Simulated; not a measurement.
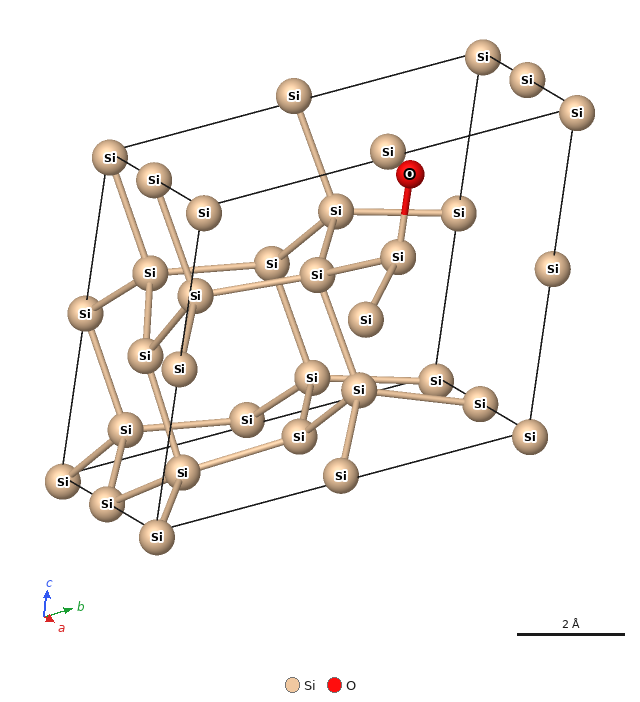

Figure 1. The starting structure (ball-and-stick view of the cell of the calculation, seen slightly off an axis). Near neighbours in the crystal (not all of them lie inside the picture): Si has 4 Si at 2.32 to 2.38 Å; Si has 1 O at 1.66 Å and 3 Si at 2.32 to 2.33 Å; O has 2 Si at 1.66 Å.

## Molecular dynamics, with input and output: Si$_{16}$O (part 1 of 3)

Si$_{16}$O (defect cell, 17 atoms in the cell), computed with DFT PBE, scalar-relativistic, plane waves, PAW, spin-polarised.

It belongs to a series of runs on one base structure; here: dynamics from the start.

## Input file
```yaml
accuracy: low
crystal:
  lattice:
    - [0.0, 5.43, 5.43]
    - [5.43, 0.0, 5.43]
    - [5.43, 5.43, 0.0]
  atoms:
    - { symbol: Si, position: [0.0173119, 0.00159297, -0.0155756] }
    - { symbol: Si, position: [0.12854172, 0.12401258, 0.12495272] }
    - { symbol: Si, position: [-0.00178954, 0.00207255, 0.49942169] }
    - { symbol: Si, position: [0.13789298, 0.12690925, 0.60892595] }
    - { symbol: Si, position: [-0.01127605, 0.4980107, 0.01599199] }
    - { symbol: Si, position: [0.12096632, 0.62566409, 0.12967651] }
    - { symbol: Si, position: [0.00237283, 0.5003204, 0.49919328] }
    - { symbol: Si, position: [0.10948118, 0.62793714, 0.64045851] }
    - { symbol: Si, position: [0.50336044, -0.00424379, -0.00032967] }
    - { symbol: Si, position: [0.64376, 0.15308209, 0.07325151] }
    - { symbol: Si, position: [0.51096843, 0.04034774, 0.44489836] }
    - { symbol: Si, position: [0.62345795, 0.12374635, 0.62390241] }
    - { symbol: Si, position: [0.48665073, 0.50928699, 0.04696727] }
    - { symbol: Si, position: [0.61551622, 0.62064155, 0.17775888] }
    - { symbol: Si, position: [0.48311024, 0.49503581, 0.54924514] }
    - { symbol: Si, position: [0.63729389, 0.66916948, 0.57744491] }
    - { symbol: O, position: [0.55835145, 0.69189201, 0.81232165] }
magnetization:
  spin_polarized: true
basis:
  ecutwfc: 420.0
kpoints:
  mp_grid: { grid: [2, 2, 2] }
hamiltonian:
  xc: pbe
scf:
  occupations: { method: fermi_dirac, width: 0.02 }
  lower_state_search: "off"
md:
  timestep: 1.5
  n_steps: 160
  ensemble: nve
  temperature: 1200.0
  initial_velocities: maxwell_boltzmann
  seed: 816230
```

Run on 1 thread of Arm Neoverse V2, 24 GiB of memory available, shared host.

Launched with:
```bash
dft run input.yaml --threads 1 --pin off --max-ram 3072MiB --backend cpu --events-out ev --progress --plain --runs-dir out
```

## Log
```
Warning: md: disabling space-group detection — thermal motion breaks the input geometry's symmetry, so no spatial operation reduces the k-mesh or symmetrises the density; time reversal is kept, so that k and −k are solved as one point where they differ and the mesh holds both, and exact exchange and, on two spinor components, a DFT+U term hold to it where the run has them: on two components no moment then forms, and a state that bears one, which a typed moment (crystal.atoms[].spin; refused beside efield: under a hybrid functional) reaches, can lie lower, under hf by electronvolts; crystal.symmetry.detect: false (a key that needs symmetry detection or time reversal refuses this as the deck is read) with time_reversal: false beside it drops time reversal too
Engine: dft, aarch64-unknown-linux-gnu
Pseudopotentials: kind: paw
Pseudopotential: Si, paw, valence charge 4, recommended cutoff 420 eV (normal), Si.paw
Pseudopotential: O, paw, valence charge 6, recommended cutoff 420 eV (normal), O.paw
Functional definition: PBE
  parameter kappa = 0.804
  parameter beta = 0.06672455060314922
  exchange = pbe_x(kappa = kappa, mu = beta*pi^2/3)
  correlation = pbe_c(beta = beta)
Crystal: 17 atoms, lattice volume = 320.206 Å³
Basis set: ecut = 420 eV, 6231 PW (Γ), exchange–correlation on 108×108×108 points (8 copies of the dense FFT grid, shifted against one another)
Bands: 52, of which v1, the nominal top of the filled ones, is band 35 counted from 1 (34 counted from 0)
Symmetry: 1 space group operations
k-points: 8
Non-local potential: Si, projectors of the file, l = 0: 2, l = 1: 2, l = 2: 2
Non-local potential: O, projectors of the file, l = 0: 2, l = 1: 2, l = 2: 1
PAW form: soft (Blöchl's): semilocal exchange-correlation on the pseudo side does not see the compensation charge
PAW one-centre angular grid: Si, 110 points (default); XC on 64 Gauss nodes
PAW one-centre angular grid: O, 110 points (default); XC on 64 Gauss nodes
Initial density: superposition of atomic densities (chi_scale 0.1, normalization cell, long waves kept (reshape's long-wave potential 0.49 eV rms))
Initial wavefunctions: pseudopotential atomic-orbital guess
Functional: x = pbe(κ = 0.804, μ = 0.2195149727645171), c = pbe(β = 0.06672455060314922)
SCF iter   1: F=—  HF=-10743.698283 eV  |F-HF|=—  |Δ(HF+E_count)|=         —  Δρ=3.56e-2 (↑3.56e-2 ↓3.56e-2)  dr2=2.75e1  dr2_m=0.00e0  M=0.000 μB ∫|m|=0.000 μB  β_m=0.30  ethr=3.10e-3  ⟨swp⟩=8.8  Hψ=2285  notcnv=0  defer=9
preconditioner: auto → Kerker (q_TF=auto, 2.118 Å⁻¹)  [metal: Δε(μ)=0.017 eV  Ē_g=8.278 eV  σ=0.020 eV  W_gap=0.20  n_scr=58 (ndim 8)  ℏωp=17.4 eV  f_vac=0.000  D(μ)=8.54/eV (n_scr^D=58)]
spin=Collinear: Kerker preconditioning applied to the charge; magnetization (m = ρ↑ − ρ↓) channel mixes plain (no charge-response kernel on spin).
SCF iter   2: F=—  HF=-10740.944791 eV  |F-HF|=—  |Δ(HF+E_count)|=    2.75e0  Δρ=2.02e-2 (↑2.02e-2 ↓2.02e-2)  dr2=7.84e0  dr2_m=0.00e0  M=0.000 μB ∫|m|=0.000 μB  β_m=0.40  ethr=3.10e-3  ⟨swp⟩=3.1  Hψ=852  notcnv=0  defer=70
preconditioner: auto → Resta (q_TF=auto, 2.118 Å⁻¹)  ε∞=5.5  [insulator: Δε(μ)=0.299 eV  Ē_g=8.055 eV  σ=0.020 eV  W_gap=1.00  n_scr=58 (ndim 8)  ℏωp=17.1 eV  f_vac=0.000  D(μ)=0.01/eV (n_scr^D=0)  ε∞_Penn≈5.5]
spin=Collinear: Resta preconditioning applied to the charge; magnetization (m = ρ↑ − ρ↓) channel mixes plain (no charge-response kernel on spin).
SCF iter   3: F=—  HF=-10739.619950 eV  |F-HF|=—  |Δ(HF+E_count)|=    1.32e0  Δρ=1.19e-2 (↑1.19e-2 ↓1.19e-2)  dr2=3.21e0  dr2_m=0.00e0  M=0.000 μB ∫|m|=0.000 μB  β_m=0.50  ethr=3.10e-3  ⟨swp⟩=2.4  Hψ=806  notcnv=0  defer=76
SCF iter   4: F=—  HF=-10730.389474 eV  |F-HF|=—  |Δ(HF+E_count)|=    9.23e0  Δρ=1.80e-2 (↑1.41e-2 ↓1.80e-2)  dr2=1.51e0  dr2_m=5.98e-1  M=7.956 μB ∫|m|=7.956 μB  ethr=3.10e-3  ⟨swp⟩=3.1  Hψ=630  notcnv=0  defer=77
Mixer restart at iter 4: flushing history
SCF iter   5: F=—  HF=-10737.802353 eV  |F-HF|=—  |Δ(HF+E_count)|=         —  Δρ=1.43e-2 (↑1.43e-2 ↓1.42e-2)  dr2=2.72e-1  dr2_m=5.62e-1  M=0.248 μB ∫|m|=0.433 μB  β_m=0.50  ethr=2.16e-3  ⟨swp⟩=3.8  Hψ=1481  notcnv=0  defer=126
SCF iter   6: F=—  HF=-10738.537124 eV  |F-HF|=—  |Δ(HF+E_count)|=   7.35e-1  Δρ=8.20e-3 (↑7.19e-3 ↓8.20e-3)  dr2=6.32e-2  dr2_m=1.60e-1  M=0.002 μB ∫|m|=0.215 μB  β_m=0.71  ethr=3.88e-4  ⟨swp⟩=2.9  Hψ=1561  notcnv=0  defer=133
Mixer restart at iter 6: flushing history
SCF iter   7: F=—  HF=-10738.860274 eV  |F-HF|=—  |Δ(HF+E_count)|=         —  Δρ=3.05e-3 (↑3.05e-3 ↓3.05e-3)  dr2=1.14e-1  dr2_m=0.00e0  M=0.000 μB ∫|m|=0.000 μB  β_m=0.71  ethr=9.03e-5  ⟨swp⟩=6.4  Hψ=1378  notcnv=0  defer=73
SCF iter   8: F=—  HF=-10738.852336 eV  |F-HF|=—  |Δ(HF+E_count)|=   7.94e-3  Δρ=2.63e-3 (↑2.63e-3 ↓2.63e-3)  dr2=6.67e-2  dr2_m=0.00e0  M=0.000 μB ∫|m|=0.000 μB  β_m=0.56  ethr=9.03e-5  ⟨swp⟩=3.0  Hψ=891  notcnv=0  defer=75
SCF iter   9: F=—  HF=-10738.836605 eV  |F-HF|=—  |Δ(HF+E_count)|=   1.57e-2  Δρ=2.64e-4 (↑2.64e-4 ↓2.64e-4)  dr2=1.57e-3  dr2_m=0.00e0  M=0.000 μB ∫|m|=0.000 μB  β_m=0.78  ethr=9.03e-5  ⟨swp⟩=2.4  Hψ=683  notcnv=0  defer=75
SCF iter  10: F=—  HF=-10738.837413 eV  |F-HF|=—  |Δ(HF+E_count)|=   8.08e-4  Δρ=4.50e-5 (↑4.50e-5 ↓4.50e-5)  dr2=4.90e-5  dr2_m=0.00e0  M=0.000 μB ∫|m|=0.000 μB  β_m=0.80  ethr=2.25e-6  ⟨swp⟩=2.0  Hψ=679  notcnv=0  defer=75
SCF iter  11: F=—  HF=-10738.837417 eV  |F-HF|=—  |Δ(HF+E_count)|=   4.29e-6  Δρ=1.05e-5 (↑1.05e-5 ↓1.05e-5)  dr2=1.40e-6  dr2_m=0.00e0  M=0.000 μB ∫|m|=0.000 μB  β_m=0.90  ethr=7.00e-8  ⟨swp⟩=2.1  Hψ=583  notcnv=0  defer=75
SCF iter  12: F=—  HF=-10738.837419 eV  |F-HF|=—  |Δ(HF+E_count)|=   1.39e-6  Δρ=2.29e-6 (↑2.29e-6 ↓2.29e-6)  dr2=1.06e-7  dr2_m=0.00e0  M=0.000 μB ∫|m|=0.000 μB  β_m=0.93  ethr=2.01e-9  ⟨swp⟩=2.0  Hψ=621  notcnv=0  defer=75
SCF iter  13: F=-10738.837419 eV  HF=-10738.837419 eV  |F-HF|=9.62e-10  |Δ(HF+E_count)|=   6.23e-8  Δρ=6.90e-7 (↑6.90e-7 ↓6.90e-7)  dr2=1.28e-8  dr2_m=0.00e0  M=0.000 μB ∫|m|=0.000 μB  ethr=1.43e-10  ⟨swp⟩=4.1  Hψ=1155  notcnv=0
SCF 1 converged in 13 iterations: F = -10738.837419 eV  dr2 = 1.28e-8
  greatest PAW one-centre occupation: 0.872 electrons in one spin orbital (limit 2), on the O atom at site 16 (counted from 0), in its partial waves of l = 0
md step     0: t =     0.00 fs  T =  1200.0 K  F+E_penalty+E_count = -10738.83741871 eV  E_kin = 2.481792 eV  conserved = -10736.35562673 eV  (13 SCF iters)
Initial density: handed on by an earlier stage of this run
Initial wavefunctions: those handed on with the density
iter 1 solved again at ethr=1.73e-5 eV; its pass at ethr=3.10e-3 eV (dr2=1.21e-2 eV) is discarded
SCF iter   1: F=—  HF=-10738.797980 eV  |F-HF|=—  |Δ(HF+E_count)|=         —  Δρ=9.47e-4 (↑9.47e-4 ↓9.47e-4)  dr2=1.45e-2  dr2_m=0.00e0  M=0.000 μB ∫|m|=0.000 μB  β_m=0.30  ethr=1.73e-5  ⟨swp⟩=6.0  Hψ=2370  notcnv=0  defer=11
preconditioner: auto → Resta (q_TF=auto, 2.118 Å⁻¹)  ε∞=5.5  [insulator: Δε(μ)=0.470 eV  Ē_g=8.071 eV  σ=0.020 eV  W_gap=1.00  n_scr=58 (ndim 8)  ℏωp=17.1 eV  f_vac=0.000  D(μ)=0.00/eV (n_scr^D=0)  ε∞_Penn≈5.5]
spin=Collinear: Resta preconditioning applied to the charge; magnetization (m = ρ↑ − ρ↓) channel mixes plain (no charge-response kernel on spin).
SCF iter   2: F=—  HF=-10738.795942 eV  |F-HF|=—  |Δ(HF+E_count)|=   2.04e-3  Δρ=6.46e-4 (↑6.46e-4 ↓6.46e-4)  dr2=5.77e-3  dr2_m=0.00e0  M=0.000 μB ∫|m|=0.000 μB  β_m=0.57  ethr=1.73e-5  ⟨swp⟩=1.4  Hψ=437  notcnv=0  defer=5
SCF iter   3: F=—  HF=-10738.794900 eV  |F-HF|=—  |Δ(HF+E_count)|=   1.04e-3  Δρ=1.30e-4 (↑1.30e-4 ↓1.30e-4)  dr2=1.77e-4  dr2_m=0.00e0  M=0.000 μB ∫|m|=0.000 μB  β_m=0.62  ethr=8.24e-6  ⟨swp⟩=2.5  Hψ=602  notcnv=0  defer=5
SCF iter   4: F=—  HF=-10738.794893 eV  |F-HF|=—  |Δ(HF+E_count)|=   6.82e-6  Δρ=6.47e-5 (↑6.47e-5 ↓6.47e-5)  dr2=4.13e-5  dr2_m=0.00e0  M=0.000 μB ∫|m|=0.000 μB  β_m=0.68  ethr=2.52e-7  ⟨swp⟩=2.0  Hψ=655  notcnv=0  defer=5
SCF iter   5: F=—  HF=-10738.794852 eV  |F-HF|=—  |Δ(HF+E_count)|=   4.15e-5  Δρ=2.65e-5 (↑2.65e-5 ↓2.65e-5)  dr2=7.86e-6  dr2_m=0.00e0  M=0.000 μB ∫|m|=0.000 μB  β_m=0.80  ethr=5.89e-8  ⟨swp⟩=2.4  Hψ=580  notcnv=0  defer=5
SCF iter   6: F=—  HF=-10738.794852 eV  |F-HF|=—  |Δ(HF+E_count)|=   5.46e-7  Δρ=6.36e-6 (↑6.36e-6 ↓6.36e-6)  dr2=5.25e-7  dr2_m=0.00e0  M=0.000 μB ∫|m|=0.000 μB  β_m=0.90  ethr=1.12e-8  ⟨swp⟩=2.4  Hψ=663  notcnv=0  defer=5
SCF iter   7: F=-10738.794852 eV  HF=-10738.794852 eV  |F-HF|=8.68e-10  |Δ(HF+E_count)|=   1.08e-7  Δρ=8.04e-7 (↑8.04e-7 ↓8.04e-7)  dr2=1.65e-8  dr2_m=0.00e0  M=0.000 μB ∫|m|=0.000 μB  ethr=1.43e-10  ⟨swp⟩=4.1  Hψ=1259  notcnv=0
SCF 2 converged in 7 iterations: F = -10738.794852 eV  dr2 = 1.65e-8
md step     1: t =     1.50 fs  T =  1179.5 K  F+E_penalty+E_count = -10738.79485223 eV  E_kin = 2.439396 eV  conserved = -10736.35545593 eV  (7 SCF iters)
[... from here on the SCF iterations and repeated set-up lines of each step are left out, up to the last step ...]
md step     2: t =     3.00 fs  T =  1120.2 K  F+E_penalty+E_count = -10738.67127663 eV  E_kin = 2.316744 eV  conserved = -10736.35453228 eV  (7 SCF iters)
md step     3: t =     4.50 fs  T =  1029.4 K  F+E_penalty+E_count = -10738.48193685 eV  E_kin = 2.128934 eV  conserved = -10736.35300269 eV  (7 SCF iters)
md step     4: t =     6.00 fs  T =   918.7 K  F+E_penalty+E_count = -10738.25128283 eV  E_kin = 1.900063 eV  conserved = -10736.35121951 eV  (7 SCF iters)
md step     5: t =     7.50 fs  T =   801.6 K  F+E_penalty+E_count = -10738.00749713 eV  E_kin = 1.657863 eV  conserved = -10736.34963408 eV  (7 SCF iters)
md step     6: t =     9.00 fs  T =   690.1 K  F+E_penalty+E_count = -10737.77570429 eV  E_kin = 1.427135 eV  conserved = -10736.34856891 eV  (7 SCF iters)
md step     7: t =    10.50 fs  T =   592.3 K  F+E_penalty+E_count = -10737.57310921 eV  E_kin = 1.225057 eV  conserved = -10736.34805176 eV  (7 SCF iters)
md step     8: t =    12.00 fs  T =   512.8 K  F+E_penalty+E_count = -10737.40840828 eV  E_kin = 1.060533 eV  conserved = -10736.34787541 eV  (7 SCF iters)
md step     9: t =    13.50 fs  T =   453.0 K  F+E_penalty+E_count = -10737.28465623 eV  E_kin = 0.936836 eV  conserved = -10736.34782020 eV  (6 SCF iters)
md step    10: t =    15.00 fs  T =   413.3 K  F+E_penalty+E_count = -10737.20252317 eV  E_kin = 0.854715 eV  conserved = -10736.34780860 eV  (7 SCF iters)
md step    11: t =    16.50 fs  T =   393.5 K  F+E_penalty+E_count = -10737.16163636 eV  E_kin = 0.813746 eV  conserved = -10736.34789006 eV  (7 SCF iters)
md step    12: t =    18.00 fs  T =   392.6 K  F+E_penalty+E_count = -10737.16008920 eV  E_kin = 0.811961 eV  conserved = -10736.34812809 eV  (6 SCF iters)
md step    13: t =    19.50 fs  T =   408.6 K  F+E_penalty+E_count = -10737.19365288 eV  E_kin = 0.845141 eV  conserved = -10736.34851186 eV  (6 SCF iters)
md step    14: t =    21.00 fs  T =   438.6 K  F+E_penalty+E_count = -10737.25596857 eV  E_kin = 0.907017 eV  conserved = -10736.34895183 eV  (6 SCF iters)
md step    15: t =    22.50 fs  T =   478.9 K  F+E_penalty+E_count = -10737.33982650 eV  E_kin = 0.990486 eV  conserved = -10736.34934019 eV  (7 SCF iters)
md step    16: t =    24.00 fs  T =   526.6 K  F+E_penalty+E_count = -10737.43868732 eV  E_kin = 1.089063 eV  conserved = -10736.34962391 eV  (7 SCF iters)
md step    17: t =    25.50 fs  T =   579.1 K  F+E_penalty+E_count = -10737.54741656 eV  E_kin = 1.197579 eV  conserved = -10736.34983793 eV  (6 SCF iters)
md step    18: t =    27.00 fs  T =   634.2 K  F+E_penalty+E_count = -10737.66178776 eV  E_kin = 1.311717 eV  conserved = -10736.35007077 eV  (7 SCF iters)
md step    19: t =    28.50 fs  T =   689.9 K  F+E_penalty+E_count = -10737.77721328 eV  E_kin = 1.426820 eV  conserved = -10736.35039354 eV  (6 SCF iters)
md step    20: t =    30.00 fs  T =   743.1 K  F+E_penalty+E_count = -10737.88771160 eV  E_kin = 1.536902 eV  conserved = -10736.35080956 eV  (6 SCF iters)
md step    21: t =    31.50 fs  T =   790.4 K  F+E_penalty+E_count = -10737.98589865 eV  E_kin = 1.634646 eV  conserved = -10736.35125303 eV  (6 SCF iters)
md step    22: t =    33.00 fs  T =   828.0 K  F+E_penalty+E_count = -10738.06400290 eV  E_kin = 1.712368 eV  conserved = -10736.35163501 eV  (6 SCF iters)
md step    23: t =    34.50 fs  T =   852.6 K  F+E_penalty+E_count = -10738.11525303 eV  E_kin = 1.763366 eV  conserved = -10736.35188716 eV  (6 SCF iters)
md step    24: t =    36.00 fs  T =   862.1 K  F+E_penalty+E_count = -10738.13494643 eV  E_kin = 1.782960 eV  conserved = -10736.35198622 eV  (6 SCF iters)
md step    25: t =    37.50 fs  T =   855.4 K  F+E_penalty+E_count = -10738.12093822 eV  E_kin = 1.769003 eV  conserved = -10736.35193535 eV  (7 SCF iters)
```

Cost: the PBE dynamics run behind this (17 atoms in its input) took 15 min on one thread of Arm Neoverse V2. The machine was shared with other jobs. The program was a development build.
